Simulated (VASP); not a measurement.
**ELF calculation of KClO$_{2}$ (part 1 of 2)**

The run: ELF calculation of KClO$_{2}$ (Cmcm, 8 atoms in the cell). Method and program: Kohn-Sham DFT of a periodic cell, PBE with TS, VASP PAW PBE potentials, minimal, no spin polarisation (VASP 6.6.1).

The structure derives from an entry of the Crystallography Open Database. The geometry was changed: volume scaled by 1.25.

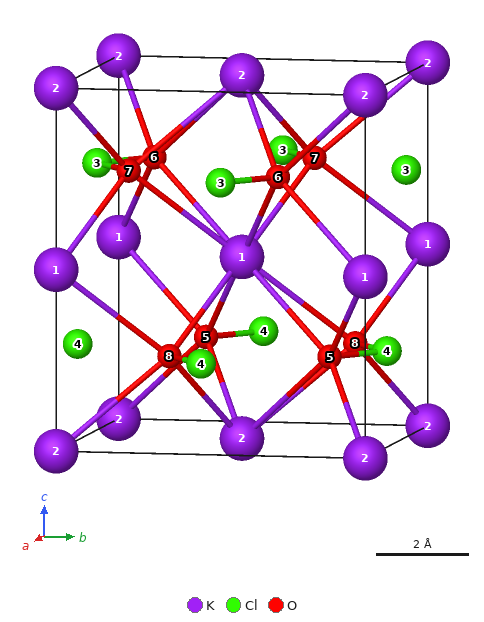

Figure 1. The structure (ball-and-stick view of the cell 2 times as large as that of the calculation, set on its symmetry axes, seen slightly off an axis; atoms are numbered from 1 in the order of the input).

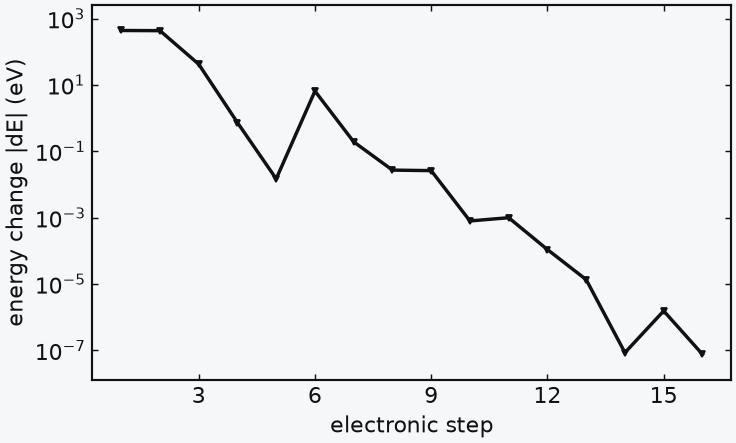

Figure 2. Convergence of the self-consistent field: energy change |dE| against the electronic step. It takes 16 electronic steps. The density is held fixed in the first few steps, and dE rises again when its update begins.

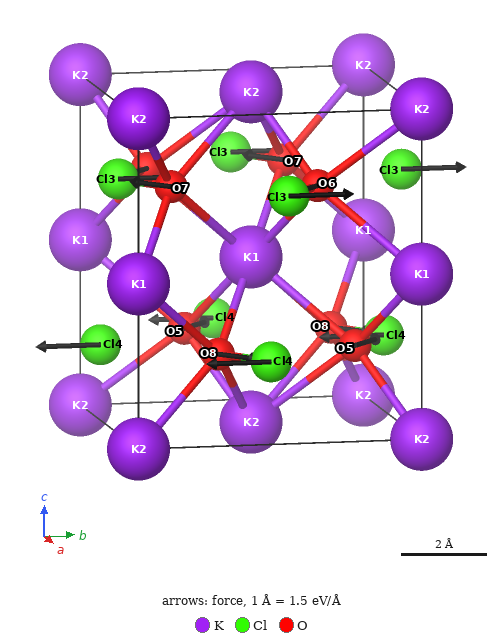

Figure 3. Forces on the atoms as black arrows (ball-and-stick view of the cell 2 times as large as that of the calculation, set on its symmetry axes, seen slightly off an axis; atoms are numbered from 1 in the order of the input). The largest act on Cl3, Cl4 (2.38 eV/Å); all 4 O atoms (1.89 eV/Å). The geometry is not a stationary point of this energy.

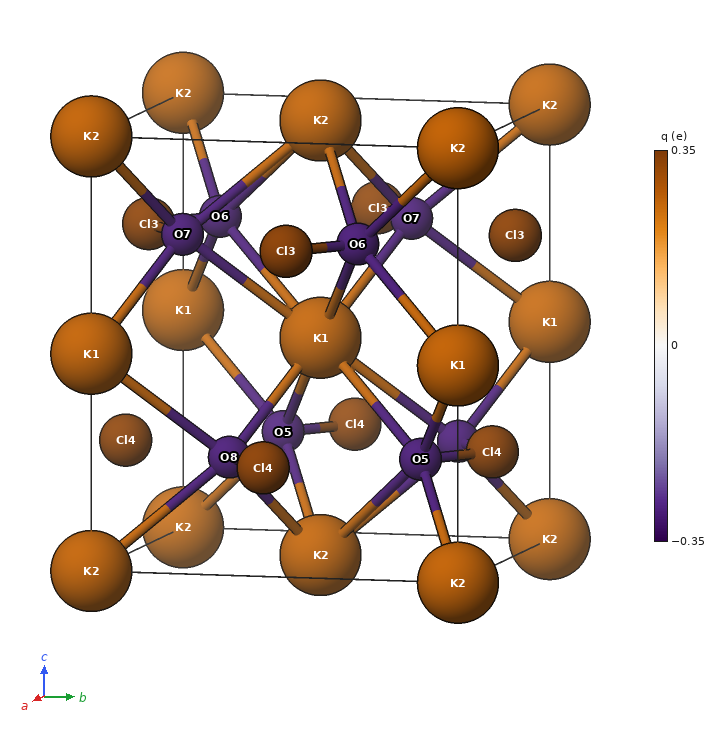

Figure 4. Hirshfeld charges, as the colour of each atom (ball-and-stick view of the cell 2 times as large as that of the calculation, set on its symmetry axes, seen slightly off an axis; atoms are numbered from 1 in the order of the input). By element: K +0.26, Cl +0.33 and O −0.30 e.

These pictures come from the run below.

## INCAR
```
PREC = Accurate
ENCUT = 500
EDIFF = 1E-6
ISMEAR = 0
SIGMA = 0.005
LREAL = Auto
LASPH = True
NELM = 60
ALGO = Fast
ISIF = 2
LWAVE = False
LCHARG = True
GGA = PE
IVDW = 2
LELF = True
```

## KPOINTS
```
Automatic mesh
0
Gamma
  6 6 4
```

## POSCAR
```
KClO2
1.0
    3.3095348491     -3.4362156089      0.0000000000
    3.3095348491      3.4362156089      0.0000000000
    0.0000000000      0.0000000000      7.9450165282
K Cl O
2 2 4
Cartesian
    0.0000000000      0.0000000000      3.9725082641
    0.0000000000      0.0000000000      0.0000000000
    3.3095348491      0.2157256159      5.9587623962
    3.3095348491     -0.2157256159      1.9862541320
    4.6750489278     -1.2047371925      1.9862541320
    1.9440207704      1.2047371925      5.9587623962
    4.6750489278      1.2047371925      5.9587623962
    1.9440207704     -1.2047371925      1.9862541320
```

Launched with:
```bash
cat potpaw_PBE.64/K_pv/POTCAR potpaw_PBE.64/Cl/POTCAR potpaw_PBE.64/O/POTCAR > POTCAR
mpirun -np 1 vasp_std > vasp.out
```

## OSZICAR
```
N       E                     dE             d eps       ncg     rms          rms(c)
DAV:   1     0.437312142341E+03    0.43731E+03   -0.23580E+04  2618   0.146E+03
DAV:   2     0.568163898868E+01   -0.43163E+03   -0.42313E+03  3384   0.343E+02
DAV:   3    -0.365317727194E+02   -0.42213E+02   -0.41984E+02  2964   0.111E+02
DAV:   4    -0.372651538364E+02   -0.73338E+00   -0.72872E+00  2834   0.157E+01
DAV:   5    -0.372799980104E+02   -0.14844E-01   -0.14833E-01  2933   0.221E+00    0.290E+01
RMM:   6    -0.307516687245E+02    0.65283E+01   -0.29081E+01  2469   0.219E+01    0.136E+01
RMM:   7    -0.305584752623E+02    0.19319E+00   -0.26227E+00  2713   0.701E+00    0.838E+00
RMM:   8    -0.305856567358E+02   -0.27181E-01   -0.77754E-01  2701   0.569E+00    0.159E+00
RMM:   9    -0.305594582659E+02    0.26198E-01   -0.33280E-01  2935   0.236E+00    0.432E-01
RMM:  10    -0.305602570194E+02   -0.79875E-03   -0.30113E-02  2828   0.912E-01    0.167E-01
RMM:  11    -0.305612566982E+02   -0.99968E-03   -0.85918E-03  2978   0.415E-01    0.618E-02
RMM:  12    -0.305613664806E+02   -0.10978E-03   -0.12654E-03  3228   0.164E-01    0.314E-02
RMM:  13    -0.305613801034E+02   -0.13623E-04   -0.28521E-04  2828   0.905E-02    0.179E-02
RMM:  14    -0.305613800175E+02    0.85940E-07   -0.55048E-05  2838   0.366E-02    0.920E-03
RMM:  15    -0.305613815717E+02   -0.15543E-05   -0.12362E-05  2528   0.153E-02    0.473E-03
RMM:  16    -0.305613816486E+02   -0.76839E-07   -0.17892E-06  1874   0.611E-03
   1 F= -.33756711E+02 E0= -.33756711E+02  d E =-.206987-138
```

## Parts of OUTCAR
```
PREC = Accurate
   ENCUT = 500
   EDIFF = 1E-6
   ISMEAR = 0
   LREAL = Auto
   LASPH = True
   NELM = 60
   ISIF = 2
   GGA = PE
   IVDW = 2
  IVDW =   2
  VDW_C6AU =   3897.000    94.600    15.600 au
  VDW_ALPHA =  292.900  15.000   5.400 au
  VDW_R0AU =    3.704   3.704   3.194 au
  VDW_RADIUS =    50.000 A
  VDW_IDAMPF =  0
  VDW_S6 =     1.000
  VDW_SR =     0.940
  VDW_D =    20.000

 ion  position               nearest neighbor table
   1  0.000  0.000  0.500-   5 3.03   6 3.03   7 3.03   8 3.03   7 3.28   5 3.28   6 3.28   8 3.28
                             3 3.78   4 3.78   4 3.87   3 3.87   3 3.87   4 3.87   2 3.97   2 3.97
   2  0.000  0.000  0.000-   5 3.03   6 3.03   7 3.03   8 3.03   7 3.28   5 3.28   6 3.28   8 3.28
                             3 3.78   4 3.78   4 3.87   3 3.87   3 3.87   4 3.87   1 3.97   1 3.97
   3  0.469  0.531  0.750-   6 1.69   7 1.69   2 3.78   1 3.78   2 3.87   2 3.87   1 3.87   1 3.87

   4  0.531  0.469  0.250-   5 1.69   8 1.69   2 3.78   1 3.78   2 3.87   2 3.87   1 3.87   1 3.87

   5  0.882  0.531  0.250-   4 1.69   2 3.03   1 3.03   2 3.28   1 3.28
   6  0.118  0.469  0.750-   3 1.69   2 3.03   1 3.03   2 3.28   1 3.28
   7  0.531  0.882  0.750-   3 1.69   2 3.03   1 3.03   2 3.28   1 3.28
   8  0.469  0.118  0.250-   4 1.69   2 3.03   1 3.03   2 3.28   1 3.28

  LATTYP: Found a base centered orthorhombic cell.
 ALAT       =     6.6190696982
 B/A-ratio  =     1.0382775120
 C/A-ratio  =     1.2003222342

  Lattice vectors:

 A1 = (   3.3095348491,  -3.4362156089,   0.0000000000)
 A2 = (   3.3095348491,   3.4362156089,   0.0000000000)
 A3 = (   0.0000000000,   0.0000000000,   7.9450165282)

Analysis of symmetry for initial positions (statically):
=====================================================================
 Subroutine PRICEL returns:
 Original cell was already a primitive cell.

 Routine SETGRP: Setting up the symmetry group for a
 base centered orthorhombic supercell.

 Subroutine GETGRP returns: Found  8 space group operations
 (whereof  4 operations were pure point group operations)
 out of a pool of  8 trial point group operations.

The static configuration has the point symmetry C_2h.
 The point group associated with its full space group is D_2h.

Analysis of symmetry for dynamics (positions and initial velocities):
=====================================================================
 Subroutine PRICEL returns:
 Original cell was already a primitive cell.

 Routine SETGRP: Setting up the symmetry group for a
 base centered orthorhombic supercell.

 Subroutine GETGRP returns: Found  8 space group operations
 (whereof  4 operations were pure point group operations)
 out of a pool of  8 trial point group operations.

The dynamic configuration has the point symmetry C_2h.
 The point group associated with its full space group is D_2h.

 Subroutine INISYM returns: Found  8 space group operations
 (whereof  4 operations are pure point group operations),
 and found     1 'primitive' translations

----------------------------------------------------------------------------------------

                                     Primitive cell

  volume of cell :     180.7058

  direct lattice vectors                    reciprocal lattice vectors
     3.309534849 -3.436215609  0.000000000     0.151078633 -0.145508914  0.000000000
     3.309534849  3.436215609  0.000000000     0.151078633  0.145508914  0.000000000
     0.000000000  0.000000000  7.945016528     0.000000000  0.000000000  0.125865062

  length of vectors
     4.770806916  4.770806916  7.945016528     0.209756042  0.209756042  0.125865062

  position of ions in fractional coordinates (direct lattice)
     0.000000000  0.000000000  0.500000000
     0.000000000  0.000000000  0.000000000
     0.468610000  0.531390000  0.750000000
     0.531390000  0.468610000  0.250000000
     0.881600000  0.531000000  0.250000000
     0.118400000  0.469000000  0.750000000
     0.531000000  0.881600000  0.750000000
     0.469000000  0.118400000  0.250000000

  ion indices of the primitive-cell ions
   primitive index   ion index
                 1           1
                 2           2
                 3           3
                 4           4
                 5           5
                 6           6
                 7           7
                 8           8

----------------------------------------------------------------------------------------

 KPOINTS: Automatic mesh

Automatic generation of k-mesh.
 Grid dimensions read from file:
 generate k-points for:    6    6    4

 Generating k-lattice:

  Cartesian coordinates                     Fractional coordinates (reciprocal lattice)
     0.025179772 -0.024251486  0.000000000     0.166666667 -0.000000000  0.000000000
     0.025179772  0.024251486  0.000000000    -0.000000000  0.166666667  0.000000000
     0.000000000  0.000000000  0.031466266     0.000000000  0.000000000  0.250000000

  Length of vectors
     0.034959340  0.034959340  0.031466266

  Shift w.r.t. Gamma in fractional coordinates (k-lattice)
     0.000000000  0.000000000  0.000000000

 Subroutine IBZKPT returns following result:
 ===========================================

 Found     39 irreducible k-points:

 Following reciprocal coordinates:
            Coordinates               Weight
  0.000000  0.000000  0.000000      1.000000
  0.166667 -0.000000  0.000000      4.000000
  0.333333 -0.000000  0.000000      4.000000
  0.500000  0.000000  0.000000      2.000000
  0.166667  0.166667  0.000000      2.000000
  0.333333  0.166667  0.000000      4.000000
  0.500000  0.166667  0.000000      4.000000
 -0.333333  0.166667  0.000000      4.000000
 -0.166667  0.166667  0.000000      2.000000
  0.333333  0.333333  0.000000      2.000000
  0.500000  0.333333  0.000000      4.000000
 -0.333333  0.333333  0.000000      2.000000
  0.500000  0.500000  0.000000      1.000000
  0.000000  0.000000  0.250000      2.000000
  0.166667 -0.000000  0.250000      8.000000
  0.333333 -0.000000  0.250000      8.000000
  0.500000  0.000000  0.250000      4.000000
  0.166667  0.166667  0.250000      4.000000
  0.333333  0.166667  0.250000      8.000000
  0.500000  0.166667  0.250000      8.000000
 -0.333333  0.166667  0.250000      8.000000
 -0.166667  0.166667  0.250000      4.000000
  0.333333  0.333333  0.250000      4.000000
  0.500000  0.333333  0.250000      8.000000
 [... further k-points ...]
```

The VASP run behind this (8 atoms in its input) took 1.7 min on one MPI rank of Intel Xeon 6975P-C (Granite Rapids). The host was shared with other jobs, which can slow a run.
